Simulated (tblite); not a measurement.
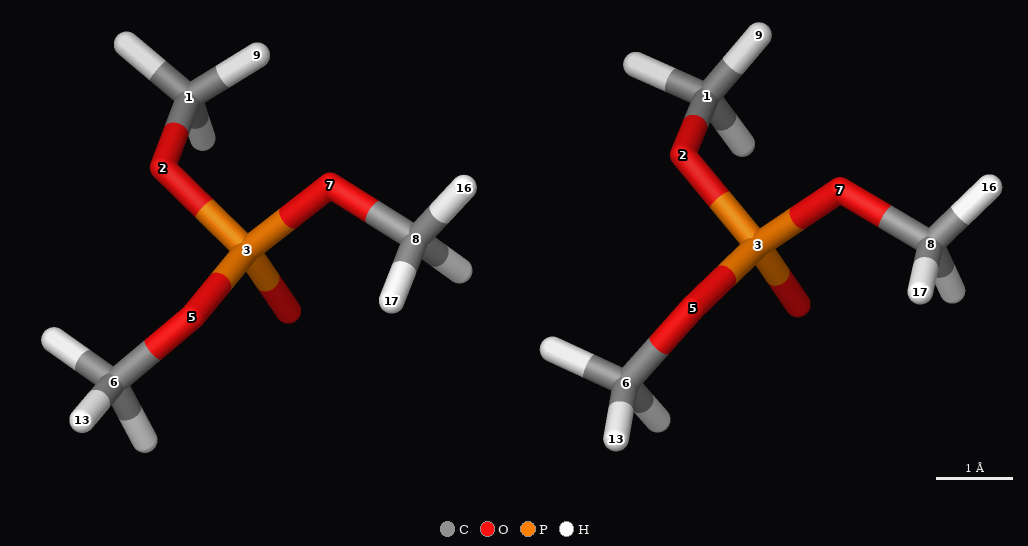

Two geometries of C3H9O4P, drawn at one scale. One is the start of a relaxation, the other its converged end. The picture is a stick view, seen at a tilt.

Theory: GFN2-xTB geometry optimisation, gas phase in tblite 0.8.0. 

Which geometry has the lower energy?

Answer. The right one is the relaxed one. The energy falls by 2.79 kcal/mol in 59 geometry steps. The largest moves after the best rigid fit, 0.38 Å, are those of H atoms. Largest moves by element: H 0.38 Å, O 0.22 Å, P 0.14 Å, C 0.06 Å. Among the contacts that change: O–P 1.617 → 1.595 Å, O–P 1.485 → 1.466 Å, C–O 1.428 → 1.419 Å, C–H 1.099 → 1.091 Å. Groups turn about C–O by about 30°, C–O by about 30°, C–O by about 25°. The run took 0.38 s on 1 thread of Arm Neoverse V1, on a shared host.
